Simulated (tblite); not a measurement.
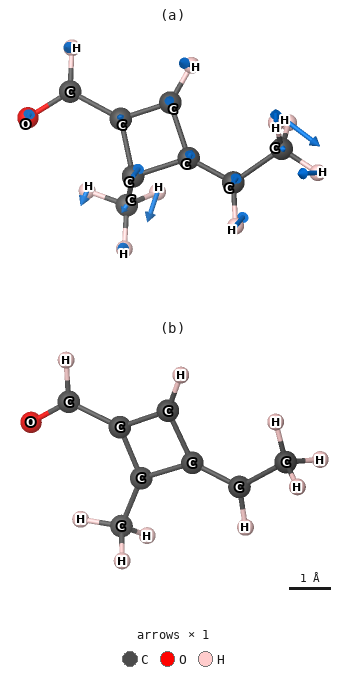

The structure of C₈H₉O (multiplicity 2) before (top) and after (bottom) a relaxation, at one scale. The blue arrows give the displacements, at their true length.

The picture is a ball-and-stick view, seen at a tilt.

Theory: tblite 0.8.0, GFN2-xTB geometry optimisation, gas phase. 

Question: Summarise the run.

Answer: The atom that moves furthest after the best rigid fit is an H atom (1.03 Å). Largest moves by element: H 1.03 Å, C 0.71 Å, O 0.41 Å. Among the contacts that change: C–C 1.325 → 1.419 Å, C–C 1.474 → 1.415 Å, C–C 1.518 → 1.466 Å, C–H 1.134 → 1.087 Å. Among the angles between lasting bonds that change: C–C–C 109.5° → 135.4°, C–C–C 115.0° → 135.2°, H–C–H 115.7° → 107.0°. Groups turn about C–C by about 65°. After 126 geometry steps the energy has fallen by 121.0 kJ/mol.

Run time: the GFN2-xTB geometry optimisation behind this (18 atoms in its input) needed 1.6 s (wall time) on one thread of AMD EPYC, with a peak memory of 0.18 GiB. The host was shared with other jobs.
